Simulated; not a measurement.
```sh
dft run in.yaml --threads 2 --pin off --events-out ev --progress --plain --max-ram 4352MiB
```

```yaml
crystal:
  periodic: [false, false, false]
  atoms:
    - {symbol: C, position_ang: [-1.260941, -2.198880, -0.619636]}
    - {symbol: Si, position_ang: [-1.575238, -0.598724, -0.233955]}
    - {symbol: O, position_ang: [0.133758, 0.119694, -0.025155]}
    - {symbol: Al, position_ang: [1.172942, 1.611904, 0.356710]}
    - {symbol: H, position_ang: [-1.513386, -3.217662, -0.873813]}
    - {symbol: H, position_ang: [0.729122, -0.626367, -0.194832]}
    - {symbol: H, position_ang: [0.161337, 2.847435, 0.635755]}
basis:
  gaussian: {orbitals: def2-TZVPP}
correlation: {method: ccsd_t}
```

Describe the molecule in this file.

It has 7 atoms: 1 carbon, 3 hydrogen, 1 aluminium, 1 oxygen and 1 silicon (CH3AlOSi). The point group is Cs. All atoms lie on one plane. Coordination: 1 C bent; 1 Si bent; 1 O trigonal planar; 1 Al bent.

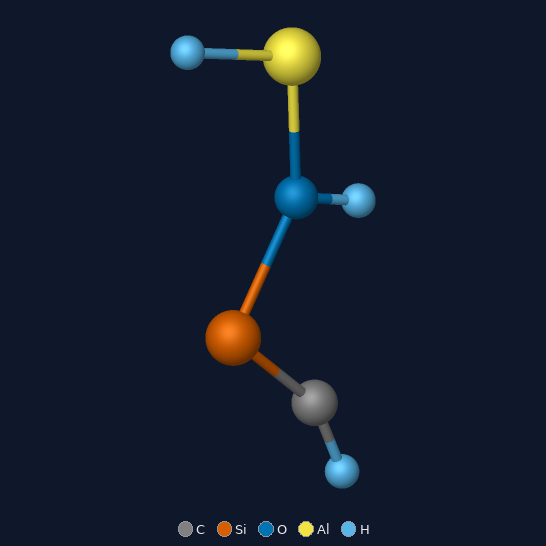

Time and hardware: the CCSD(T)/def2-TZVPP run behind this (7 atoms in its input) took 89 s of wall time on 2 threads of Arm Neoverse V2. The host was shared, so the time is rough. The program was a development build.
